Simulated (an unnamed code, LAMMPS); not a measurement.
# 48Ga2O3-52ZnO (mol %) with crystalline order left by the classical run (93 atoms) in motion, part 2 of 3

Wanted: a short trajectory of 48Ga2O3-52ZnO (mol %) with crystalline order left by the classical run (93 atoms) with its pair distributions.

unnamed code; Kohn-Sham DFT, LDA, PAW (set soft_2), plane waves.

The cell: 26 Ga, 14 Zn and 53 O. The quench rate of 20 K/ps is many orders above laboratory rates. The network of bonds at the start is that of the classical potential that made the cell. Sampling is at Γ alone, for a cell whose shortest periodic width is 10 Å.

So far. Step 3 (Single point at the start): Neighbours are counted within 2.50 Å (O-Ga), 2.48 Å (O-Zn).

## Step 4: Dynamics at 400 K

Without a thermostat the total energy must stay constant, which tests forces and time step. The time step is 1.0 fs.

Input file input.yaml:

```yaml
crystal:
  lattice:
    - [10.05029, 0.0, 0.0]
    - [0.0, 10.05029, 0.0]
    - [0.0, 0.0, 10.05029]
  atoms:
    [... the 93 atom lines of step 3 ...]
kpoints:
  mp_grid: { grid: [1, 1, 1] }
hamiltonian:
  xc: lda
scf:
  occupations: { method: fixed }
output:
  forces: true
md:
  timestep: 1.0
  n_steps: 210
  ensemble: nve
  temperature: 400
  initial_velocities: maxwell_boltzmann
  seed: 7642
```

Run with:

```sh
dft run input.yaml --threads 4 --pin off --max-ram 8192MiB --backend cpu --events-out ev --progress --plain --runs-dir out
```

Numbers of over 12 decimals in the logs are rounded to 6 here.

The log of the run:

```text
Warning: md: disabling space-group detection — thermal motion breaks the input geometry's symmetry, so no spatial operation reduces the k-mesh or symmetrises the density; time reversal is kept, so that k and −k are solved as one point where they differ and the mesh holds both, and exact exchange and, on two spinor components, a DFT+U term hold to it where the run has them: [...]
[...]
Crystal: 93 atoms, lattice volume = 1015.163 Å³
Basis set: ecut = 420 eV, 19933 PW (Γ)
Bands: 505, of which v1, the nominal top of the filled ones, is band 412 counted from 1 (411 counted from 0)
Symmetry: 1 space group operations
k-points: 1
[...]
SCF iter   1: F=—  HF=-171276.729683 eV  |F-HF|=—  |Δ(HF+E_count)|=         —  Δρ=1.86e-2  dr2=3.01e0  ethr=1.77e-3  ⟨swp⟩=5.0  Hψ=1507  notcnv=0  defer=91
[...]
SCF iter  12: F=-171275.870719 eV  HF=-171275.870719 eV  |F-HF|=6.69e-10  |Δ(HF+E_count)|=   6.96e-9  Δρ=1.56e-6  dr2=3.42e-8  ethr=1.13e-11  ⟨swp⟩=2.0  Hψ=1663  notcnv=0
SCF 1 converged in 12 iterations: F = -171275.870719 eV  dr2 = 3.42e-8
[...]
md step     0: t =     0.00 fs  T =   400.0 K  F+E_penalty+E_count = -171275.87071932 eV  E_kin = 4.756768 eV  conserved = -171271.11395136 eV  (12 SCF iters)
[...]
md step     1: t =     1.00 fs  T =   399.9 K  F+E_penalty+E_count = -171275.86945190 eV  E_kin = 4.755524 eV  conserved = -171271.11392797 eV  (8 SCF iters)
[...]
md step     2: t =     2.00 fs  T =   397.5 K  F+E_penalty+E_count = -171275.84040318 eV  E_kin = 4.726558 eV  conserved = -171271.11384494 eV  (8 SCF iters)
md step     3: t =     3.00 fs  T =   392.8 K  F+E_penalty+E_count = -171275.78503525 eV  E_kin = 4.671332 eV  conserved = -171271.11370341 eV  (8 SCF iters)
md step     4: t =     4.00 fs  T =   386.2 K  F+E_penalty+E_count = -171275.70577865 eV  E_kin = 4.592274 eV  conserved = -171271.11350500 eV  (8 SCF iters)
md step     5: t =     5.00 fs  T =   377.8 K  F+E_penalty+E_count = -171275.60599665 eV  E_kin = 4.492742 eV  conserved = -171271.11325441 eV  (3 SCF iters)
md step     6: t =     6.00 fs  T =   368.1 K  F+E_penalty+E_count = -171275.48990408 eV  E_kin = 4.376944 eV  conserved = -171271.11296056 eV  (2 SCF iters)
md step     7: t =     7.00 fs  T =   357.4 K  F+E_penalty+E_count = -171275.36243405 eV  E_kin = 4.249801 eV  conserved = -171271.11263281 eV  (3 SCF iters)
md step     8: t =     8.00 fs  T =   346.2 K  F+E_penalty+E_count = -171275.22905077 eV  E_kin = 4.116768 eV  conserved = -171271.11228302 eV  (2 SCF iters)
md step     9: t =     9.00 fs  T =   335.0 K  F+E_penalty+E_count = -171275.09551134 eV  E_kin = 3.983580 eV  conserved = -171271.11193180 eV  (3 SCF iters)
md step    10: t =    10.00 fs  T =   324.3 K  F+E_penalty+E_count = -171274.96758794 eV  E_kin = 3.855990 eV  conserved = -171271.11159799 eV  (8 SCF iters)
md step    11: t =    11.00 fs  T =   314.5 K  F+E_penalty+E_count = -171274.85076915 eV  E_kin = 3.739471 eV  conserved = -171271.11129774 eV  (3 SCF iters)
md step    12: t =    12.00 fs  T =   306.0 K  F+E_penalty+E_count = -171274.74996550 eV  E_kin = 3.638915 eV  conserved = -171271.11105043 eV  (3 SCF iters)
md step    13: t =    13.00 fs  T =   299.2 K  F+E_penalty+E_count = -171274.66924672 eV  E_kin = 3.558378 eV  conserved = -171271.11086858 eV  (3 SCF iters)
md step    14: t =    14.00 fs  T =   294.4 K  F+E_penalty+E_count = -171274.61163733 eV  E_kin = 3.500878 eV  conserved = -171271.11075971 eV  (3 SCF iters)
md step    15: t =    15.00 fs  T =   291.6 K  F+E_penalty+E_count = -171274.57898998 eV  E_kin = 3.468263 eV  conserved = -171271.11072739 eV  (2 SCF iters)
md step    16: t =    16.00 fs  T =   291.1 K  F+E_penalty+E_count = -171274.57194493 eV  E_kin = 3.461177 eV  conserved = -171271.11076751 eV  (3 SCF iters)
md step    17: t =    17.00 fs  T =   292.6 K  F+E_penalty+E_count = -171274.58997390 eV  E_kin = 3.479102 eV  conserved = -171271.11087232 eV  (3 SCF iters)
md step    18: t =    18.00 fs  T =   296.0 K  F+E_penalty+E_count = -171274.63149531 eV  E_kin = 3.520464 eV  conserved = -171271.11103171 eV  (3 SCF iters)
md step    19: t =    19.00 fs  T =   301.3 K  F+E_penalty+E_count = -171274.69404208 eV  E_kin = 3.582809 eV  conserved = -171271.11123319 eV  (2 SCF iters)
md step    20: t =    20.00 fs  T =   308.0 K  F+E_penalty+E_count = -171274.77445938 eV  E_kin = 3.662996 eV  conserved = -171271.11146329 eV  (8 SCF iters)
md step    21: t =    21.00 fs  T =   316.0 K  F+E_penalty+E_count = -171274.86911219 eV  E_kin = 3.757401 eV  conserved = -171271.11171097 eV  (4 SCF iters)
md step    22: t =    22.00 fs  T =   324.8 K  F+E_penalty+E_count = -171274.97408620 eV  E_kin = 3.862121 eV  conserved = -171271.11196542 eV  (3 SCF iters)
md step    23: t =    23.00 fs  T =   334.1 K  F+E_penalty+E_count = -171275.08537201 eV  E_kin = 3.973157 eV  conserved = -171271.11221544 eV  (3 SCF iters)
[...]
md step   203: t =   203.00 fs  T =   397.7 K  F+E_penalty+E_count = -171275.84262164 eV  E_kin = 4.729110 eV  conserved = -171271.11351160 eV  (3 SCF iters)
md step   204: t =   204.00 fs  T =   402.6 K  F+E_penalty+E_count = -171275.90147935 eV  E_kin = 4.787828 eV  conserved = -171271.11365121 eV  (3 SCF iters)
md step   205: t =   205.00 fs  T =   406.4 K  F+E_penalty+E_count = -171275.94612052 eV  E_kin = 4.832375 eV  conserved = -171271.11374544 eV  (3 SCF iters)
md step   206: t =   206.00 fs  T =   408.8 K  F+E_penalty+E_count = -171275.97503486 eV  E_kin = 4.861245 eV  conserved = -171271.11378955 eV  (3 SCF iters)
md step   207: t =   207.00 fs  T =   409.8 K  F+E_penalty+E_count = -171275.98754228 eV  E_kin = 4.873763 eV  conserved = -171271.11377969 eV  (3 SCF iters)
md step   208: t =   208.00 fs  T =   409.5 K  F+E_penalty+E_count = -171275.98380656 eV  E_kin = 4.870086 eV  conserved = -171271.11372055 eV  (3 SCF iters)
md step   209: t =   209.00 fs  T =   407.9 K  F+E_penalty+E_count = -171275.96479627 eV  E_kin = 4.851178 eV  conserved = -171271.11361860 eV  (3 SCF iters)
[...]
md step   210: t =   210.00 fs  T =   405.2 K  F+E_penalty+E_count = -171275.93219794 eV  E_kin = 4.818719 eV  conserved = -171271.11347939 eV  (8 SCF iters)
SCF converged after 8 iterations
Free energy (F): -171275.932198 eV
[...]
Internal energy: -171275.932198 eV  (E = F + TS)
E sigma→0 (E₀):  -171275.932198 eV
Fermi energy:    8.066749 eV
[...]
--- Forces (eV/Å), atoms counted from 1 ---
  atom   1  Ga    -0.18034924    -0.15235116    -0.08414996
  atom   2  Ga     0.45902841    -1.13489719    -0.68809019
  atom   3  Ga     0.43768288     0.35245141     0.73060344
  atom   4  Ga    -0.10453584    -0.68695848    -0.11388957
  atom   5  Ga     0.39358979     1.05298182     0.65489997
  atom   6  Ga    -0.50058533     0.05807307    -0.62283582
  atom   7  Ga     0.38931221     0.07399367    -0.18345656
  atom   8  Ga    -0.12738886    -0.33624064    -0.17889193
  atom   9  Ga    -0.46338584     0.46894018     0.06125704
  atom  10  Ga    -0.22628700    -0.15404937     0.33648246
  atom  11  Ga     0.25282368     1.37522624    -0.25953890
  atom  12  Ga     0.09165817     0.81561704     0.03600281
  atom  13  Ga    -0.69661648     0.73851191     0.82465773
  atom  14  Ga    -0.41336770    -0.06219528     0.93465660
[...]
atom  92  O      0.40068536     0.13897052     1.69455913
  atom  93  O      0.53500704    -0.29012667    -0.73534294
  max |Σ_I F_I| component: 9.67e-5 eV/Å
--- MD trajectory: 210 steps, t = 0.0 → 210.0 fs ---
  final state: T = 405.2 K   F+E_penalty+E_count = -171275.93219794 eV   E_kin = 4.818719 eV
  conserved energy: peak-to-peak 3.224e-3 eV (3.467e-5 eV/atom) over 210.0 fs
```

Wall time 32 min (4 threads of Arm Neoverse V1, shared host); peak memory 1.6 GiB; 2 h of CPU time.

The program notes that it switched symmetry off.

Rows from the run:

| time (fs) | T (K) | potential (meV/atom) | conserved (meV/atom) |
| --- | --- | --- | --- |
| 0.0 | 400 | 0.0 | 0.00 |
| 14.0 | 294 | 13.5 | 0.03 |
| 28.0 | 378 | 2.8 | 0.01 |
| 42.0 | 377 | 3.0 | 0.02 |
| 56.0 | 396 | 0.5 | 0.01 |
| 70.0 | 377 | 3.0 | 0.02 |
| 84.0 | 401 | -0.2 | 0.01 |
| 98.0 | 446 | -5.9 | 0.01 |
| 112.0 | 425 | -3.2 | 0.02 |
| 126.0 | 412 | -1.5 | 0.01 |
| 140.0 | 368 | 4.1 | 0.02 |
| 154.0 | 389 | 1.4 | 0.01 |
| 168.0 | 352 | 6.1 | 0.02 |
| 182.0 | 376 | 3.1 | 0.01 |
| 196.0 | 351 | 6.3 | 0.02 |
| 210.0 | 405 | -0.7 | 0.01 |

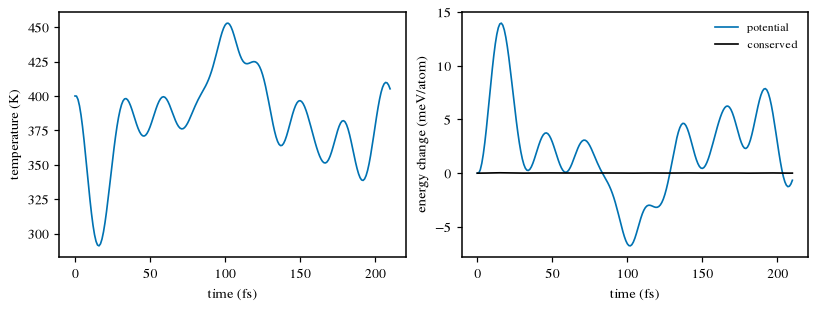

Temperature and energies against time.

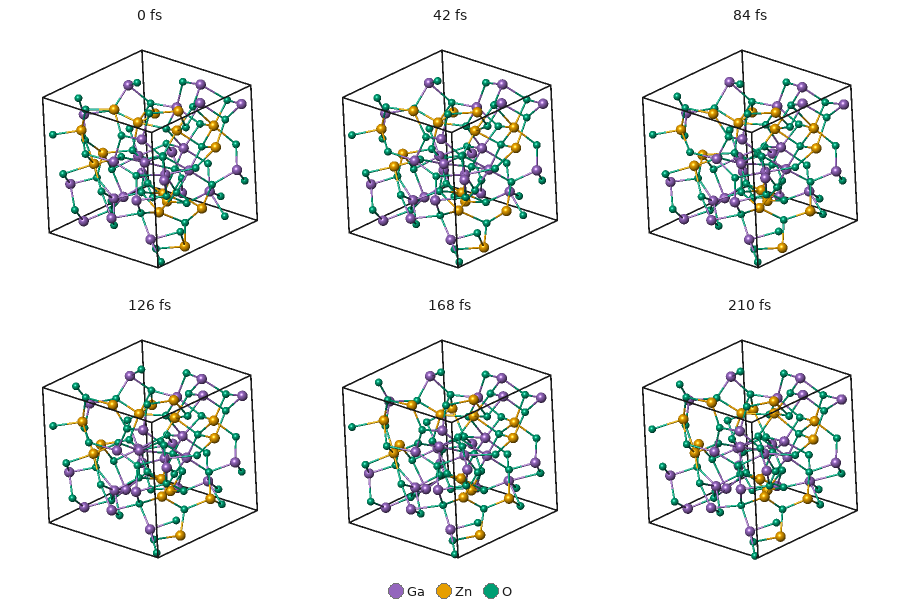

6 frames of the run.

Mean square displacement from the first frame to the last: Ga 0.12 Å², Zn 0.30 Å², O 0.14 Å².

Table of mean square displacement by time lag:

| time lag (fs) | Ga (Å²) | O (Å²) | Zn (Å²) |
| --- | --- | --- | --- |
| 1.0 | 1.5e-5 | 5.2e-5 | 2.0e-5 |
| 5.0 | 3.7e-4 | 0.00127 | 5.0e-4 |
| 14.0 | 0.00279 | 0.00891 | 0.00385 |
| 18.0 | 0.00454 | 0.0136 | 0.00630 |
| 27.0 | 0.00971 | 0.0245 | 0.0137 |
| 31.0 | 0.0125 | 0.0287 | 0.0178 |
| 35.0 | 0.0155 | 0.0323 | 0.0223 |
| 44.0 | 0.0229 | 0.0382 | 0.0338 |
| 48.0 | 0.0265 | 0.0402 | 0.0395 |
| 57.0 | 0.0348 | 0.0445 | 0.0533 |
| 61.0 | 0.0387 | 0.0467 | 0.0599 |
| 70.0 | 0.0474 | 0.0523 | 0.0756 |
| 74.0 | 0.0513 | 0.0550 | 0.0829 |
| 79.0 | 0.0561 | 0.0584 | 0.0923 |
| 87.0 | 0.0637 | 0.0639 | 0.108 |
| 92.0 | 0.0683 | 0.0673 | 0.118 |
| 100.0 | 0.0755 | 0.0730 | 0.133 |
| 105.0 | 0.0798 | 0.0767 | 0.143 |

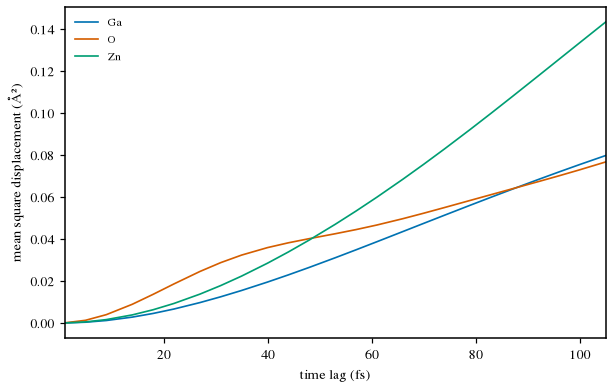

Mean square displacement against time lag.

Over the second half of 210 fs the temperature averages 385 K, falling from about 423 to 371 K (means over the first and last quarter of that half). The conserved energy stays within 0.035 meV/atom, peak to peak. From first frame to last Zn has the largest mean square displacement, 0.30 Å² at the end; the farthest move is 1.06 Å. The count of bonds goes from 211 in the first frame to 193 in the last, by one set of cutoffs: 21 pairs passed out of them and 3 came within. The run spans 0.21 ps, too short for its means to be equilibrium values.

## Step 5: Distances and neighbours late in the run

The g(r) is a mean over the second half; what follows it is taken at the last frame.

Bonds before and after, by the cutoffs listed below:

| pair | bonds before | bonds after | mean before (Å) | mean after (Å) | spread before (Å) | spread after (Å) |
| --- | --- | --- | --- | --- | --- | --- |
| O-Ga | 145 | 135 | 2.024 | 1.966 | 0.120 | 0.138 |
| O-Zn | 66 | 58 | 2.044 | 1.992 | 0.105 | 0.138 |

Density 5.85 g/cm³, 10.92 Å³ an atom.

Mean of 15 frames. g(r), total and by pair (bins of 0.2 Å):

| r (Å) | total | O-O | O-Ga | O-Zn | Ga-Ga | Ga-Zn | Zn-Zn |
| --- | --- | --- | --- | --- | --- | --- | --- |
| 1.70 | 0.23 | 0.00 | 0.60 | 0.21 | 0.00 | 0.00 | 0.00 |
| 1.90 | 3.02 | 0.00 | 6.81 | 4.96 | 0.00 | 0.00 | 0.00 |
| 2.10 | 1.16 | 0.00 | 2.36 | 2.34 | 0.00 | 0.00 | 0.00 |
| 2.30 | 0.28 | 0.01 | 0.55 | 0.61 | 0.00 | 0.00 | 0.00 |
| 2.50 | 0.34 | 0.62 | 0.19 | 0.40 | 0.00 | 0.00 | 0.47 |
| 2.70 | 1.07 | 2.58 | 0.17 | 0.33 | 0.31 | 0.96 | 0.73 |
| 2.90 | 1.52 | 3.10 | 0.15 | 0.42 | 1.93 | 2.54 | 1.13 |
| 3.10 | 1.58 | 2.35 | 0.39 | 0.73 | 3.46 | 2.80 | 2.69 |
| 3.30 | 1.04 | 0.86 | 0.63 | 0.75 | 2.84 | 1.98 | 2.03 |
| 3.50 | 1.07 | 0.54 | 1.40 | 0.98 | 1.51 | 1.66 | 1.16 |
| 3.70 | 0.96 | 0.60 | 1.35 | 1.16 | 0.54 | 1.02 | 0.20 |
| 3.90 | 0.74 | 0.53 | 1.02 | 1.02 | 0.48 | 0.42 | 0.09 |
| 4.10 | 0.71 | 0.48 | 0.93 | 0.99 | 0.38 | 0.45 | 0.63 |
| 4.30 | 0.90 | 0.42 | 1.34 | 1.40 | 0.56 | 0.37 | 0.77 |
| 4.50 | 1.03 | 0.54 | 1.62 | 1.40 | 0.40 | 0.53 | 1.07 |
| 4.70 | 1.18 | 1.07 | 1.46 | 1.27 | 0.64 | 0.94 | 0.73 |
| 4.90 | 1.14 | 1.44 | 1.04 | 0.99 | 0.94 | 0.93 | 0.81 |

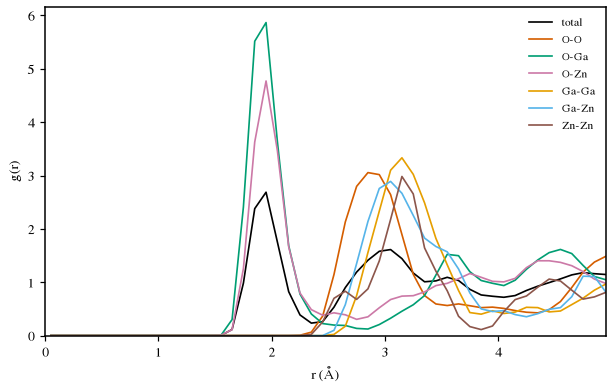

Pair distribution functions, lightly smoothed.

Bonds by pair of elements; cutoffs follow the first minimum of g(r), held within bounds set by covalent radii, and pairs that aren't listed don't count as bonded:

| pair A-B | cutoff (Å) | bonds | mean length (Å) | spread (Å) | shortest (Å) | B about A | A about B |
| --- | --- | --- | --- | --- | --- | --- | --- |
| O-Ga | 2.5 | 135 | 1.97 | 0.138 | 1.74 | 2.55 | 5.19 |
| O-Zn | 2.43 | 58 | 1.99 | 0.138 | 1.75 | 1.09 | 4.14 |

How many atoms have how many bonded neighbours:

| element | mean | 3 | 4 | 5 | 6 |
| --- | --- | --- | --- | --- | --- |
| Ga | 5.19 | 0 | 4 | 13 | 9 |
| O | 3.64 | 23 | 27 | 2 | 1 |
| Zn | 4.14 | 3 | 8 | 1 | 2 |

Bond angles (no mean is given where the spread exceeds 20°):

| angle | count | mean (°) | spread (°) |
| --- | --- | --- | --- |
| O-Ga-O | 289 | - | - |
| Ga-O-Ga | 126 | 111 | 19.8 |
| Ga-O-Zn | 119 | - | - |
| O-Zn-O | 97 | - | - |
| Zn-O-Zn | 21 | 102 | 11.7 |

Oxygen atoms by the number of network formers (Si, P, Ge, B, Al, As, Ga) bound to them:

| network formers bound to O | O atoms | per cent |
| --- | --- | --- |
| 0 | 1 | 1.9 |
| 1 | 3 | 5.7 |
| 2 | 23 | 43.4 |
| 3 | 19 | 35.8 |
| 4 | 6 | 11.3 |
| 5 | 1 | 1.9 |

Network units: each former by its oxygen neighbours and how many of them bridge to another former:

| former | O neighbours | bridging O | atoms |
| --- | --- | --- | --- |
| Ga | 4 | 3 | 1 |
| Ga | 4 | 4 | 3 |
| Ga | 5 | 4 | 1 |
| Ga | 5 | 5 | 12 |
| Ga | 6 | 5 | 1 |
| Ga | 6 | 6 | 8 |

Bond length by coordination (bonds to H left out):

| element | coordination | atoms | mean bond length (Å) |
| --- | --- | --- | --- |
| Ga | 4 | 4 | 1.86 |
| Ga | 5 | 13 | 1.96 |
| Ga | 6 | 9 | 2.01 |
| O | 3 | 23 | 1.90 |
| O | 4 | 27 | 2.00 |
| O | 5 | 2 | 2.11 |
| O | 6 | 1 | 2.19 |
| Zn | 3 | 3 | 1.91 |
| Zn | 4 | 8 | 1.97 |
| Zn | 5 | 1 | 2.03 |
| Zn | 6 | 2 | 2.11 |

Rings of the network by King's shortest-path rule, up to 12 atoms, one path for each pair of neighbours; H, halogens, alkali and alkaline-earth atoms are left out, and the last column divides by all other atoms, bonded or not:

| ring size (atoms) | rings | per network atom |
| --- | --- | --- |
| 4 | 52 | 0.559 |
| 6 | 143 | 1.54 |
| 8 | 56 | 0.602 |

First main peaks of g(r), for some of the pairs, lie near 3.0 Å (O-O), 1.9 Å (O-Ga), 1.9 Å (O-Zn), 3.2 Å (Ga-Ga) and 3.0 Å (Ga-Zn). Counting bonds as in the table, 50 % of Ga atoms have 5, 51 % of O atoms have 4 and 57 % of Zn atoms have 4 bonded neighbours. Counting bonds to Ga alone, not to Zn, 43 % of the oxygens join two of these atoms and 6 % one; 36 % join three; 11 % join four; 2 % join five; 2 % join none. The commonest Ga unit has 5 oxygens, 5 of them shared with other formers (12 of 26 atoms). Rings of 6 atoms are the most common (57 % of those counted); sizes run from 4 to 8.

(Continued in part 3 of 3.)

[Logs are printed without paths, hosts, clocks, repeated set-up lines and the standing remarks that a program may print on its own settings, such as how far it seeks lower states.]

[Hosts, paths, dates, database ids (printed as entryN), source tags and the programs' standing remarks are cut or masked in the printed files.]
